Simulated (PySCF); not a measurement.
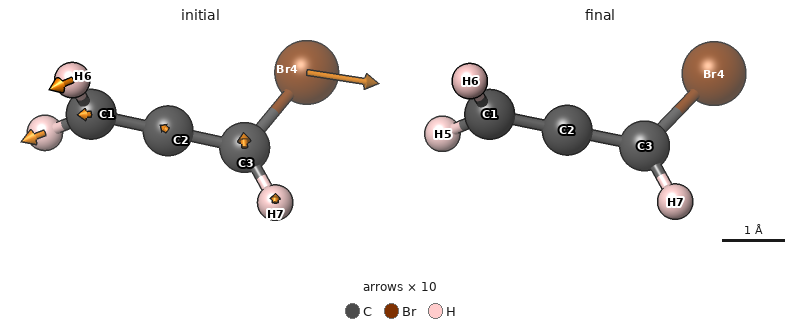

The structure of C3H3Br before (left) and after (right) a relaxation, at one scale. The orange arrows give the displacements, magnified 10 times.

The picture is a ball-and-stick view, seen at a tilt.

The start comes from MMFF94s.

Computed with PBE0-D3(BJ)/def2-SVP geometry optimisation, gas phase in PySCF 2.14.0, density-fitted response routines. 

Q: Summarise the run.

A: Over 4 geometry steps the energy falls by 6.59 kJ/mol. The largest force component goes from 0.93 to 0.02 eV/Å. Br4 moves most after the best rigid fit: 0.12 Å. Largest moves by element: Br 0.12 Å, H 0.05 Å, C 0.03 Å. Among the contacts that change: C3–Br4 1.842 → 1.890 Å, C1–H5 1.084 → 1.096 Å, C3–H7 1.081 → 1.093 Å, C2–C3 1.295 → 1.305 Å. Among the angles between lasting bonds that change: C2–C3–Br4 118.1° → 122.7°, Br4–C3–H7 117.3° → 113.8°. The run took about 13 core-seconds on a shared host.
